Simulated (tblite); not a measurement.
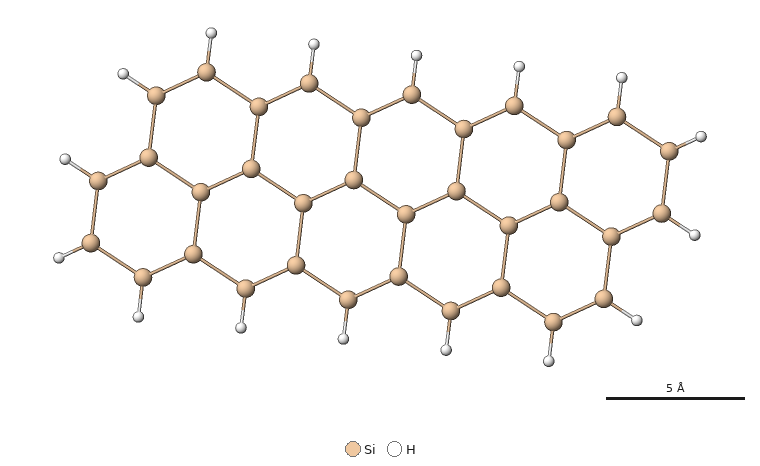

Fig. 1: The starting structure (ball-and-stick view, seen at a tilt). Bond lengths as drawn: H–Si 1.44 to 1.45 Å and Si–Si 2.27 to 2.29 Å.

## Si34H16: geometry relaxation (part 1 of 2)

The run: geometry relaxation of Si34H16. Method and program: GFN2-xTB geometry optimisation, gas phase (tblite 0.8.0).

**Input file**
```
{"job": {"kind": "relax", "xc": "GFN2-xTB", "basis": "xTB"}, "charge": 0, "multiplicity": 1}
Si    -4.834300     2.792100    -0.226600
Si    -6.778100     3.914100     0.218100
Si    -8.705400     2.791600    -0.224000
Si    -8.711300     0.563200     0.218800
Si    -6.775900    -0.560000    -0.221600
Si    -4.842500     0.558300     0.222400
Si     8.710700    -0.557100    -0.228300
Si     6.778300     0.561500     0.226500
Si     4.841900    -0.560900    -0.225400
Si     4.836400    -2.794700     0.226600
Si     6.772800    -3.912700    -0.227100
Si     8.708100    -2.795900     0.225000
Si     2.900100     2.794600    -0.220000
Si     0.970000     3.910900     0.222300
Si    -0.970000     2.799000    -0.224800
Si    -0.969700     0.559400     0.231300
Si     0.968200    -0.556900    -0.224100
Si     2.902400     0.555400     0.224000
Si   -10.646900    -0.557000    -0.222500
Si   -10.643500    -2.793000     0.227700
Si    -8.712900    -3.907700    -0.223500
Si    -6.775800    -2.792400     0.224800
Si     6.778300     2.798500    -0.218400
Si     4.835000     3.907200     0.223500
Si    -2.903000     3.914100     0.225900
Si    -2.909600    -0.559700    -0.222500
Si    -2.902800    -2.791600     0.224300
Si    -0.968400    -3.910900    -0.223800
Si     0.968400    -2.793500     0.223000
Si     2.904600    -3.911100    -0.221600
Si    -4.835600    -3.910900    -0.226100
Si    10.644400     2.795200    -0.224800
Si     8.709600     3.911600     0.223100
Si    10.648400     0.557500     0.228700
H     -6.773700     5.325000    -0.062500
H     -9.932700     3.502000     0.056300
H      6.774100    -5.323100     0.055100
H      9.934100    -3.497300    -0.061800
H      0.968900     5.319300    -0.059300
H    -11.873700     0.150400     0.060400
H    -11.869000    -3.502100    -0.055400
H     -8.704700    -5.328800     0.062900
H      4.844100     5.324200    -0.062800
H     -2.900900     5.322700    -0.061000
H     -0.971500    -5.321500     0.061600
H      2.901600    -5.321600     0.055800
H     -4.836800    -5.323100     0.058600
H     11.868600     3.502400     0.061500
H      8.712200     5.323600    -0.059000
H     11.870800    -0.146300    -0.057200
```

The first line tells a small driver script what to run in tblite; the rest is the geometry in Å.

Run on 8 CPU threads, shared host.

Command:
```bash
OMP_NUM_THREADS=8 python <driver script> task.json out
```

**What the program printed**
```
step      E/eV     max force
  0   -1790.82726    1.559
  1   -1791.30115    0.747
  2   -1791.49830    0.365
  3   -1791.56004    0.386
  4   -1791.68244    0.422
  5   -1791.75707    0.333
  6   -1791.80417    0.261
  7   -1791.83471    0.243
  8   -1791.86351    0.315
  9   -1791.90112    0.388
 10   -1791.94492    0.339
 11   -1791.97911    0.261
 12   -1791.99653    0.170
 13   -1792.00445    0.147
 14   -1792.01118    0.115
 15   -1792.01737    0.155
 16   -1792.02425    0.182
 17   -1792.03408    0.178
 18   -1792.04964    0.185
 19   -1792.07026    0.244
 20   -1792.08670    0.201
 21   -1792.09656    0.127
 22   -1792.10107    0.086
 23   -1792.10395    0.092
 24   -1792.10818    0.134
 25   -1792.11373    0.166
 26   -1792.12138    0.167
 27   -1792.13145    0.184
 28   -1792.14146    0.197
 29   -1792.14870    0.133
 30   -1792.15289    0.082
 31   -1792.15548    0.073
 32   -1792.15826    0.066
 33   -1792.16148    0.105
 34   -1792.16480    0.121
 35   -1792.16796    0.106
 36   -1792.17099    0.072
 37   -1792.17380    0.080
 38   -1792.17633    0.078
 39   -1792.17902    0.102
 40   -1792.18232    0.119
 41   -1792.18608    0.100
 42   -1792.18914    0.070
 43   -1792.19076    0.059
 44   -1792.19155    0.049
 45   -1792.19232    0.044
 46   -1792.19324    0.044
 47   -1792.19422    0.048
 48   -1792.19533    0.051
 49   -1792.19671    0.057
 50   -1792.19860    0.066
 51   -1792.20054    0.065
 52   -1792.20196    0.059
 53   -1792.20278    0.039
 54   -1792.20331    0.032
 55   -1792.20370    0.025
 56   -1792.20397    0.019
```

**Trajectory as extended XYZ (Å, eV, eV/Å), 10 of the 24 frames kept, from step=0 to step=56**
```
50
Properties=species:S:1:pos:R:3:forces:R:3 step=0 energy=-1790.82726
Si   -4.8343    2.7921   -0.2266    0.0060   0.8610  -0.2510
Si   -6.7781    3.9141    0.2181   -0.5790  -1.3720   0.2210
Si   -8.7054    2.7916   -0.2240    1.3370   0.0460  -0.2270
Si   -8.7113    0.5632    0.2188   -0.6780   0.0270   0.2520
Si   -6.7759   -0.5600   -0.2216   -0.0150   0.1510  -0.3560
Si   -4.8425    0.5583    0.2224   -0.1130  -0.1630   0.3430
Si    8.7107   -0.5571   -0.2283    0.7050  -0.1710  -0.1990
Si    6.7783    0.5615    0.2265   -0.0550  -0.1440   0.3250
Si    4.8419   -0.5609   -0.2254    0.1170   0.2420  -0.3110
Si    4.8364   -2.7947    0.2266   -0.0390  -0.7960   0.2700
Si    6.7728   -3.9127   -0.2271    0.7150   1.3690  -0.2130
Si    8.7081   -2.7959    0.2250   -1.4680   0.1160   0.1930
Si    2.9001    2.7946   -0.2200    0.1200   0.7570  -0.2660
Si    0.9700    3.9109    0.2223   -0.1270  -1.3250   0.3390
Si   -0.9700    2.7990   -0.2248    0.1120   0.7520  -0.2420
Si   -0.9697    0.5594    0.2313   -0.0740  -0.1440   0.3370
Si    0.9682   -0.5569   -0.2241   -0.0160   0.1640  -0.3720
Si    2.9024    0.5554    0.2240    0.0690  -0.1450   0.3500
Si  -10.6469   -0.5570   -0.2225    0.9660  -0.9850  -0.1980
Si  -10.6435   -2.7930    0.2277    1.0420   0.5950   0.1280
Si   -8.7129   -3.9077   -0.2235   -0.4810   1.1950  -0.1930
Si   -6.7758   -2.7924    0.2248   -0.0520  -0.8020   0.2150
Si    6.7783    2.7985   -0.2184    0.0160   0.6910  -0.2310
Si    4.8350    3.9072    0.2235    0.0810  -1.2020   0.2730
Si   -2.9030    3.9141    0.2259   -0.1800  -1.3410   0.3150
Si   -2.9096   -0.5597   -0.2225    0.0860   0.2320  -0.3560
Si   -2.9028   -2.7916    0.2243   -0.0800  -0.8760   0.2570
Si   -0.9684   -3.9109   -0.2238    0.0650   1.3000  -0.3190
Si    0.9684   -2.7935    0.2230   -0.0860  -0.8360   0.2540
Si    2.9046   -3.9111   -0.2216    0.1220   1.3350  -0.3160
Si   -4.8356   -3.9109   -0.2261   -0.0860   1.3330  -0.2790
Si   10.6444    2.7952   -0.2248   -1.0940  -0.6320  -0.1120
Si    8.7096    3.9116    0.2231    0.5960  -1.3600   0.2370
Si   10.6484    0.5575    0.2287   -1.0780   1.0520   0.1900
H    -6.7737    5.3250   -0.0625    0.0710   0.6520  -0.2300
H    -9.9327    3.5020    0.0563   -0.4860   0.1940   0.1920
H     6.7741   -5.3231    0.0551   -0.0730  -0.6620   0.2300
H     9.9341   -3.4973   -0.0618    0.5550  -0.2360  -0.2140
H     0.9689    5.3193   -0.0593   -0.0020   0.7160  -0.2480
H   -11.8737    0.1504    0.0604   -0.4300   0.2980   0.2060
H   -11.8690   -3.5021   -0.0554   -0.4950  -0.2690  -0.1930
H    -8.7047   -5.3288    0.0629    0.0500  -0.4200   0.1880
H     4.8441    5.3242   -0.0628   -0.0210   0.5170  -0.2090
H    -2.9009    5.3227   -0.0610    0.0060   0.6860  -0.2450
H    -0.9715   -5.3215    0.0616    0.0030  -0.6560   0.2410
H     2.9016   -5.3216    0.0558   -0.0080  -0.6840   0.2430
H    -4.8368   -5.3231    0.0586    0.0090  -0.6120   0.2320
H    11.8686    3.5024    0.0615    0.5100   0.2900   0.1990
H     8.7122    5.3236   -0.0590   -0.0600   0.6060  -0.2240
H    11.8708   -0.1463   -0.0572    0.5170  -0.3440  -0.2250
50
Properties=species:S:1:pos:R:3:forces:R:3 step=3 energy=-1791.56004
Si   -4.8393    2.8274   -0.2450   -0.1410   0.0330  -0.2670
Si   -6.7953    3.8737    0.2338    0.0770   0.1870   0.2570
Si   -8.6663    2.7908   -0.2401   -0.2230  -0.1170  -0.2400
Si   -8.7409    0.5651    0.2353   -0.0590   0.0310   0.2020
Si   -6.7812   -0.5559   -0.2402   -0.1330  -0.0430  -0.1130
Si   -4.8490    0.5548    0.2412   -0.0710   0.0640   0.1280
Si    8.7409   -0.5643   -0.2420    0.0540  -0.0190  -0.1820
Si    6.7810    0.5568    0.2434    0.1420   0.0260   0.1000
Si    4.8489   -0.5539   -0.2425    0.0770  -0.0630  -0.1210
Si    4.8403   -2.8270    0.2457    0.1530  -0.0300   0.2600
Si    6.7959   -3.8722   -0.2423   -0.0890  -0.1850  -0.2500
Si    8.6653   -2.7895    0.2388    0.2510   0.1140   0.2270
Si    2.9065    2.8248   -0.2397    0.0320   0.0200  -0.2780
Si    0.9655    3.8676    0.2424    0.0390   0.0810   0.2390
Si   -0.9667    2.8287   -0.2435   -0.0510   0.0130  -0.2780
Si   -0.9727    0.5565    0.2509    0.0000   0.0670   0.1660
Si    0.9676   -0.5531   -0.2452    0.0080  -0.0640  -0.1680
Si    2.9062    0.5523    0.2438    0.0310   0.0580   0.1550
Si  -10.6150   -0.5914   -0.2353   -0.0710   0.0290  -0.1920
Si  -10.6154   -2.7764    0.2393   -0.2440  -0.1150   0.2470
Si   -8.7312   -3.8669   -0.2366   -0.0210  -0.0670  -0.2020
Si   -6.7833   -2.8247    0.2399   -0.1580   0.0000   0.2080
Si    6.7840    2.8257   -0.2345    0.1610  -0.0110  -0.2130
Si    4.8414    3.8651    0.2399    0.1000   0.0250   0.2020
Si   -2.9115    3.8692    0.2441   -0.0290   0.0550   0.2070
Si   -2.9069   -0.5536   -0.2425   -0.0340  -0.0680  -0.1530
Si   -2.9072   -2.8262    0.2433   -0.0370  -0.0140   0.2710
Si   -0.9665   -3.8680   -0.2429   -0.0340  -0.0800  -0.2340
Si    0.9654   -2.8267    0.2422    0.0330  -0.0160   0.2820
Si    2.9108   -3.8667   -0.2401    0.0400  -0.0540  -0.2140
Si   -4.8421   -3.8649   -0.2425   -0.0970  -0.0290  -0.1950
Si   10.6158    2.7770   -0.2358    0.2720   0.1090  -0.2510
Si    8.7326    3.8669    0.2381    0.0080   0.0920   0.2090
Si   10.6127    0.5931    0.2407    0.0690  -0.0560   0.1800
H    -6.7697    5.3378   -0.0712    0.0360  -0.2100  -0.0280
H    -9.9434    3.5034    0.0637    0.1410  -0.1290   0.0250
H     6.7700   -5.3364    0.0637   -0.0360   0.2090   0.0270
H     9.9458   -3.4994   -0.0696   -0.1670   0.1390  -0.0170
H     0.9687    5.3351   -0.0688   -0.0040  -0.2300  -0.0220
H   -11.8789    0.1556    0.0680    0.2470  -0.1370   0.0130
H   -11.8796   -3.5070   -0.0628    0.1260   0.0900  -0.0330
H    -8.7024   -5.3331    0.0701    0.0080   0.2710   0.0170
H     4.8425    5.3331   -0.0709   -0.0180  -0.2510  -0.0180
H    -2.9004    5.3370   -0.0702    0.0050  -0.2460  -0.0160
H    -0.9712   -5.3352    0.0708    0.0070   0.2330   0.0200
H     2.9010   -5.3360    0.0650   -0.0080   0.2430   0.0200
H    -4.8361   -5.3344    0.0675    0.0080   0.2650   0.0170
H    11.8793    3.5080    0.0689   -0.1290  -0.0890   0.0310
H     8.7091    5.3337   -0.0673   -0.0160  -0.2750  -0.0160
H    11.8783   -0.1526   -0.0651   -0.2560   0.1420  -0.0080
50
Properties=species:S:1:pos:R:3:forces:R:3 step=5 energy=-1791.75707
Si   -4.8576    2.8528   -0.2865   -0.0130  -0.2800  -0.0860
Si   -6.8001    3.8680    0.2726   -0.1610   0.1230   0.1220
Si   -8.6647    2.7782   -0.2769   -0.0730  -0.0010  -0.0800
Si   -8.7657    0.5693    0.2684    0.2090  -0.0340   0.0430
Si   -6.7993   -0.5580   -0.2635   -0.0570  -0.0430   0.1770
Si   -4.8613    0.5596    0.2661   -0.0430   0.0470  -0.1890
Si    8.7653   -0.5706   -0.2712   -0.2240   0.0900  -0.0630
Si    6.7986    0.5567    0.2642    0.0890   0.0490  -0.1660
Si    4.8621   -0.5564   -0.2657    0.0340  -0.0860   0.1740
Si    4.8592   -2.8502    0.2868    0.0280   0.2480   0.0670
Si    6.8030   -3.8663   -0.2799    0.1000  -0.1180  -0.1110
Si    8.6643   -2.7741    0.2729    0.0880  -0.0640   0.0970
Si    2.9144    2.8457   -0.2830    0.0040  -0.2110  -0.0600
Si    0.9669    3.8488    0.2817    0.0580   0.1620   0.0550
Si   -0.9701    2.8487   -0.2862   -0.0310  -0.2020  -0.0640
Si   -0.9745    0.5621    0.2807    0.0140   0.0520  -0.1450
Si    0.9683   -0.5577   -0.2762    0.0290  -0.0610   0.1580
Si    2.9120    0.5567    0.2724    0.0130   0.0450  -0.1610
Si  -10.6026   -0.6107   -0.2652   -0.1490   0.0790  -0.1040
Si  -10.6243   -2.7785    0.2750   -0.1820  -0.0900   0.2000
Si   -8.7464   -3.8483   -0.2679   -0.0640  -0.1560  -0.1270
Si   -6.8055   -2.8440    0.2728   -0.0460   0.3250   0.0580
Si    6.8055    2.8409   -0.2684    0.0800  -0.2730  -0.0480
Si    4.8568    3.8406    0.2728    0.0590   0.1120   0.0500
Si   -2.9204    3.8466    0.2785   -0.0080   0.1590   0.0300
Si   -2.9092   -0.5571   -0.2710   -0.0790  -0.0680   0.1660
Si   -2.9142   -2.8492    0.2855   -0.0280   0.2590   0.0650
Si   -0.9691   -3.8494   -0.2812   -0.0350  -0.1670  -0.0690
Si    0.9672   -2.8491    0.2858    0.0390   0.2340   0.0650
Si    2.9195   -3.8441   -0.2756    0.0350  -0.1430  -0.0290
Si   -4.8571   -3.8387   -0.2747   -0.0520  -0.1510  -0.0500
Si   10.6271    2.7775   -0.2714    0.1590   0.1020  -0.2010
Si    8.7493    3.8483    0.2710    0.0230   0.1720   0.1010
Si   10.5981    0.6101    0.2687    0.1940  -0.0800   0.1060
H    -6.7631    5.3223   -0.0799    0.0050  -0.1630   0.0020
H    -9.9342    3.4895    0.0712    0.1210  -0.1090  -0.0080
H     6.7634   -5.3212    0.0722   -0.0020   0.1700  -0.0030
H     9.9344   -3.4848   -0.0764   -0.1230   0.1110   0.0110
H     0.9682    5.3185   -0.0770   -0.0070  -0.2930   0.0460
H   -11.8541    0.1434    0.0742    0.1910  -0.1290  -0.0240
H   -11.8728   -3.5003   -0.0715    0.0040   0.0180  -0.0360
H    -8.7001   -5.3051    0.0766   -0.0140   0.2030  -0.0160
H     4.8395    5.3098   -0.0779    0.0020  -0.2880   0.0380
H    -2.8996    5.3177   -0.0777   -0.0080  -0.3050   0.0500
H    -0.9702   -5.3171    0.0787    0.0090   0.2730  -0.0430
H     2.8999   -5.3170    0.0730    0.0070   0.3060  -0.0470
H    -4.8349   -5.3109    0.0747   -0.0070   0.3120  -0.0440
H    11.8723    3.5019    0.0775    0.0090  -0.0170   0.0390
H     8.7054    5.3088   -0.0742    0.0100  -0.2490   0.0260
H    11.8539   -0.1404   -0.0710   -0.2100   0.1320   0.0300
50
Properties=species:S:1:pos:R:3:forces:R:3 step=8 energy=-1791.86351
Si   -4.8680    2.8409   -0.3088   -0.0430   0.0120   0.0920
Si   -6.8152    3.8685    0.2994    0.0360  -0.1860  -0.0120
Si   -8.6654    2.7709   -0.2995    0.1120  -0.0690   0.0020
Si   -8.7607    0.5669    0.2841   -0.0480  -0.0270  -0.0700
Si   -6.8116   -0.5617   -0.2536    0.0310   0.0430   0.1530
Si   -4.8707    0.5654    0.2547   -0.0060  -0.0210  -0.1940
Si    8.7592   -0.5651   -0.2871    0.0670   0.0010   0.0690
Si    6.8127    0.5604    0.2544   -0.0500  -0.0280  -0.1460
Si    4.8709   -0.5645   -0.2548    0.0000   0.0260   0.1920
Si    4.8705   -2.8398    0.3074    0.0290  -0.0070  -0.0840
Si    6.8150   -3.8665   -0.3053   -0.0170   0.1800   0.0080
Si    8.6655   -2.7704    0.2959   -0.1310   0.0910  -0.0010
Si    2.9199    2.8373   -0.3037    0.0410  -0.0070   0.0890
Si    0.9718    3.8448    0.3015    0.0010  -0.2880  -0.0510
Si   -0.9721    2.8412   -0.3068    0.0370   0.0090   0.1020
Si   -0.9747    0.5682    0.2752   -0.0160  -0.0390  -0.1970
Si    0.9715   -0.5646   -0.2702    0.0090   0.0250   0.1930
Si    2.9165    0.5619    0.2652    0.0270  -0.0320  -0.1890
Si  -10.6017   -0.6179   -0.2864    0.2070  -0.1260   0.0190
Si  -10.6390   -2.7835    0.3086    0.0530   0.0550   0.0340
Si   -8.7607   -3.8441   -0.2922   -0.0380   0.2270   0.0090
Si   -6.8203   -2.8252    0.2893   -0.0450  -0.0170  -0.0820
Si    6.8224    2.8248   -0.2847    0.0330   0.0160   0.0740
Si    4.8696    3.8294    0.2895    0.0370  -0.2910  -0.0560
Si   -2.9266    3.8405    0.2937   -0.0360  -0.3030  -0.0720
Si   -2.9176   -0.5635   -0.2631   -0.0150   0.0450   0.1930
Si   -2.9209   -2.8376    0.3061   -0.0310   0.0000  -0.0930
Si   -0.9729   -3.8456   -0.3019   -0.0070   0.2940   0.0540
Si    0.9697   -2.8398    0.3067   -0.0260  -0.0110  -0.1030
Si    2.9273   -3.8370   -0.2910    0.0190   0.2980   0.0730
Si   -4.8692   -3.8299   -0.2911   -0.0380   0.3080   0.0540
Si   10.6405    2.7831   -0.3047   -0.0550  -0.0470  -0.0270
Si    8.7617    3.8455    0.2938    0.0580  -0.2390  -0.0040
Si   10.5999    0.6171    0.2893   -0.2170   0.1450  -0.0160
H    -6.7599    5.3025   -0.0842   -0.0030   0.0040  -0.0130
H    -9.9210    3.4728    0.0740   -0.0290  -0.0500   0.0030
H     6.7605   -5.3009    0.0762    0.0030  -0.0070   0.0130
H     9.9209   -3.4682   -0.0791    0.0480   0.0370  -0.0090
H     0.9668    5.2862   -0.0769   -0.0150  -0.0070  -0.0050
H   -11.8290    0.1281    0.0756   -0.0370   0.0210   0.0120
H   -11.8734   -3.4976   -0.0800   -0.0820  -0.0300  -0.0360
H    -8.7001   -5.2776    0.0789    0.0070  -0.0280   0.0150
H     4.8384    5.2742   -0.0779    0.0050  -0.0400  -0.0040
H    -2.9006    5.2831   -0.0768   -0.0230  -0.0060  -0.0020
H    -0.9683   -5.2862    0.0787    0.0170   0.0050   0.0050
H     2.9008   -5.2821    0.0725    0.0240   0.0180   0.0010
H    -4.8351   -5.2736    0.0746   -0.0070   0.0210   0.0090
H    11.8737    3.4993    0.0861    0.0740   0.0230   0.0330
H     8.7042    5.2785   -0.0759   -0.0120   0.0370  -0.0180
H    11.8279   -0.1253   -0.0719    0.0530  -0.0360  -0.0170
```

Run time: the GFN2-xTB geometry optimisation behind this (50 atoms in its input) took 43 s of wall time on 8 threads of Arm Neoverse V1, with a peak memory of 0.16 GiB. The machine was shared with other jobs, which can slow a run.
